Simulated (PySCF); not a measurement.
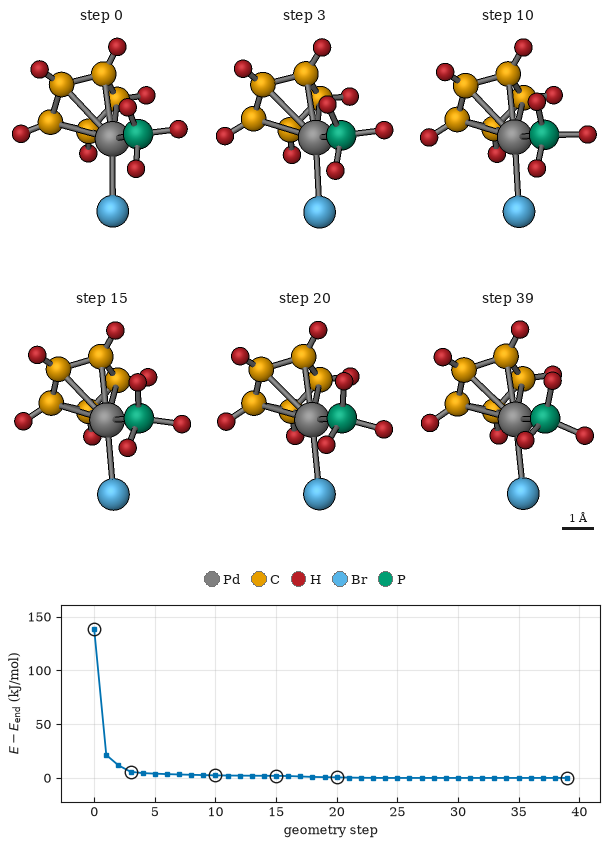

Frames of a relaxation of C5H8BrPPd, marked on the history of the run. The picture is a ball-and-stick view, seen from a free direction.

The start comes from GFN2-xTB. Its atoms were then displaced at random by about 0.03 Å.

All numbers below come from PBE0-D3(BJ)/def2-SVP geometry optimisation, gas phase in PySCF. 

### What happens along the run?

Over 39 geometry steps the energy falls by 138.9 kJ/mol. The atom that moves furthest after the best rigid fit is an H atom (0.77 Å). Largest moves by element: H 0.77 Å, Br 0.24 Å, C 0.17 Å, Pd 0.15 Å, P 0.12 Å. Near-neighbour distances that change, for instance: C–Pd 2.111 → 2.278 Å, C–C 1.534 → 1.386 Å, P–Pd 2.360 → 2.229 Å, H–P 1.299 → 1.423 Å. Bond angles that change, for instance: Pd–C–H 134.8° → 122.8°, C–C–H 134.6° → 125.2°, Pd–C–H 130.1° → 121.8°. The run took 29 min on 1 thread of Arm Neoverse N1, with other jobs on the host. From step 0 to 3: an H atom moves most (0.17 Å), energy −133.1 kJ/mol. From step 3 to 10: an H atom moves most (0.23 Å), energy −3.36 kJ/mol. From step 10 to 15: an H atom moves most (0.25 Å), energy −0.45 kJ/mol. From step 15 to 20: an H atom moves most (0.19 Å), energy −1.40 kJ/mol. From step 20 to 39: an H atom moves most (0.22 Å), energy −0.55 kJ/mol.
